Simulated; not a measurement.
```sh
dft run in.yaml --threads 2 --pin off --events-out ev --progress --plain --max-ram 32768MiB --backend cuda --devices 0, --max-vram 18GiB
```

```yaml
crystal:
  periodic: [false, false, false]
  atoms:
    - {symbol: N, position_ang: [-0.265805, 0.879416, -0.054593]}
    - {symbol: B, position_ang: [-0.298712, -0.523089, -0.004573]}
    - {symbol: O, position_ang: [0.814694, -1.308521, 0.115304]}
    - {symbol: H, position_ang: [0.568882, 1.438875, -0.007817]}
    - {symbol: H, position_ang: [-1.106413, 1.420814, -0.143224]}
    - {symbol: H, position_ang: [-1.353653, -1.085236, -0.069264]}
    - {symbol: H, position_ang: [1.641006, -0.822258, 0.164177]}
basis:
  gaussian: {orbitals: "def2-QZVPP.json"}
correlation: {method: ccsd_t}
```

Describe the molecule in this file.

Formula BH₄NO. Its SMILES string is `NBO`. It has no ring. Among its groups: B–H bond. The point group is Cs. All atoms lie on one plane. Coordination: 1 N trigonal planar; 1 B trigonal planar; 1 O bent.

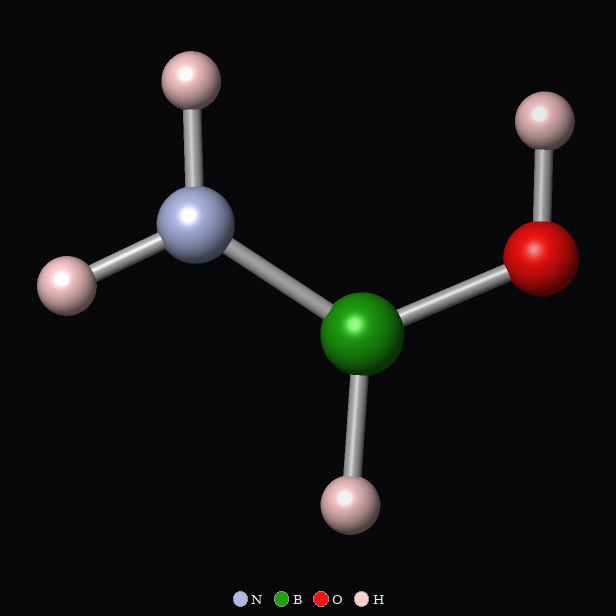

Run time: the CCSD(T)/def2-QZVPP single point behind this (7 atoms in its input) took 15 s of wall time on one NVIDIA H100 GPU, with 2 threads of AMD EPYC 7R13. The host and GPU were shared, so the time is rough. The program was a development build.
